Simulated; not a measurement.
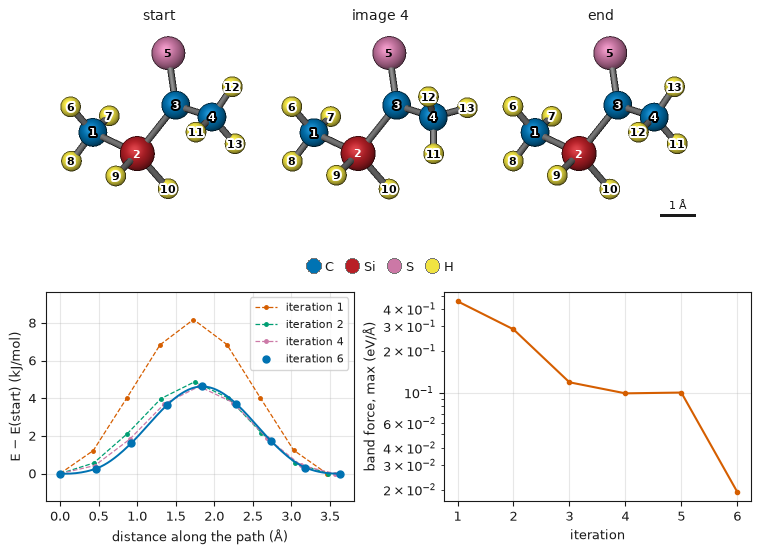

A nudged-elastic-band calculation for C3H8SSi. Images are numbered from 0 (start) to 8 (end). The plot follows the band through its iterations. A ball-and-stick model, seen from a free direction.

Computed with an electronic-structure code, RKS PBE0/def2-SVP.

Input file:
```yaml
crystal:
  periodic: [false, false, false]
  atoms:
    - { symbol: C, position_ang: [-0.930727, 1.417703, 1.49263] }
    - { symbol: Si, position_ang: [-0.629313, 0.59803, -0.158742] }
    - { symbol: C, position_ang: [0.731887, -0.737718, -0.063686] }
    - { symbol: C, position_ang: [1.046498, -1.507471, -1.306862] }
    - { symbol: S, position_ang: [1.505907, -0.993915, 1.3473] }
    - { symbol: H, position_ang: [-1.24803, 0.673886, 2.238564] }
    - { symbol: H, position_ang: [-0.007476, 1.888619, 1.861352] }
    - { symbol: H, position_ang: [-1.712596, 2.187927, 1.405369] }
    - { symbol: H, position_ang: [-1.869391, -0.06622, -0.679517] }
    - { symbol: H, position_ang: [-0.198529, 1.591204, -1.19714] }
    - { symbol: H, position_ang: [0.143238, -2.033106, -1.665135] }
    - { symbol: H, position_ang: [1.852013, -2.236932, -1.14062] }
    - { symbol: H, position_ang: [1.33712, -0.816706, -2.118613] }
basis:
  gaussian: { orbitals: def2-SVP }
hamiltonian:
  xc: pbe0
neb:
  order_check: false
  images: 7
  f_tol: 0.05
  max_iterations: 60
  initial_path: idpp
  final_atoms:
    - { symbol: C, position_ang: [-0.93400728, 1.41039108, 1.49720092] }
    - { symbol: Si, position_ang: [-0.7115032, 0.50781109, -0.12278965] }
    - { symbol: C, position_ang: [0.79870898, -0.66028773, -0.09670666] }
    - { symbol: C, position_ang: [1.08246579, -1.46688037, -1.32342569] }
    - { symbol: S, position_ang: [1.72539995, -0.74134356, 1.24150117] }
    - { symbol: H, position_ang: [-1.07772371, 0.69408525, 2.3197396] }
    - { symbol: H, position_ang: [-0.04138167, 2.01042019, 1.72820671] }
    - { symbol: H, position_ang: [-1.80852659, 2.07774657, 1.45126813] }
    - { symbol: H, position_ang: [-1.91179949, -0.32665894, -0.45875543] }
    - { symbol: H, position_ang: [-0.51064937, 1.46190401, -1.26266979] }
    - { symbol: H, position_ang: [1.21717836, -0.80038857, -2.1940154] }
    - { symbol: H, position_ang: [0.2153786, -2.10766421, -1.56424136] }
    - { symbol: H, position_ang: [1.97706063, -2.0938338, -1.20041256] }
```

Launched with:
```bash
dft run input.yaml --threads 2 --pin off --max-ram 3072MiB --backend cpu --events-out ev --progress --plain --runs-dir out
```

Question: How did the profile develop, and is the result final?

Answer: The result is final at these settings. The band converged in 6 iterations. The largest component of the band force went from 0.45 to 0.019 eV/Å. The climbing image converged on the top of the path. Its vibrational analysis gives one imaginary mode (147i cm⁻¹), as a transition state must have. The first iteration put the highest image at 8.18 kJ/mol. The two ends have the same energy, and the highest point, image 4, lies 4.63 kJ/mol above the start.

Wall-clock times: PBE0/def2-SVP path search (13 atoms), 2 min; PBE0/def2-SVP vibrational analysis, 2.3 min. They ran on 2 threads of Intel Xeon Platinum 8488C (Sapphire Rapids). The times give a sense of scale, and aren't a controlled comparison. The hosts were shared, and the program was a development build.
